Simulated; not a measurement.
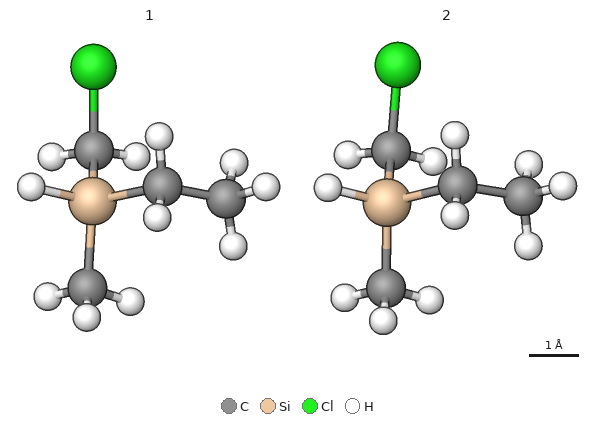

Two geometries of C₄H₁₁ClSi, drawn at one scale. One is the start of a relaxation, the other its converged end. A ball-and-stick model, seen at a tilt.

All numbers below come from an electronic-structure code, RKS PBE0-D4/STO-3G. Set-up: no spin polarisation; force threshold 0.015 eV/Å; at most 40 steps.

Question: Which geometry has the lower energy?

Answer: Structure 2 is the relaxed one. The run was meant to prepare an end point of a later path (torsion) calculation, from a guessed geometry; whether the relaxed structure still is that end point isn't judged here. The Cl atom moves most after the best rigid fit: 0.16 Å. By element the largest moves are Cl 0.16 Å, Si 0.11 Å, H 0.10 Å, C 0.09 Å. Near-neighbour distances that change, for instance: H–Si 1.547 → 1.445 Å, C–H 1.001 → 1.094 Å, C–H 1.168 → 1.098 Å, C–C 1.476 → 1.544 Å. Bond angles that change, for instance: H–C–H 99.9° → 107.8°, C–Si–C 113.3° → 107.5°, H–C–H 113.4° → 107.7°. After 7 geometry steps the energy has fallen by 0.906 eV. Largest force component: 7.4 eV/Å at the start, 0.012 eV/Å at the end. The run took roughly 50 core-seconds on a shared host.

Limits of the set-up: STO-3G is a minimal basis, so the numbers are rough.
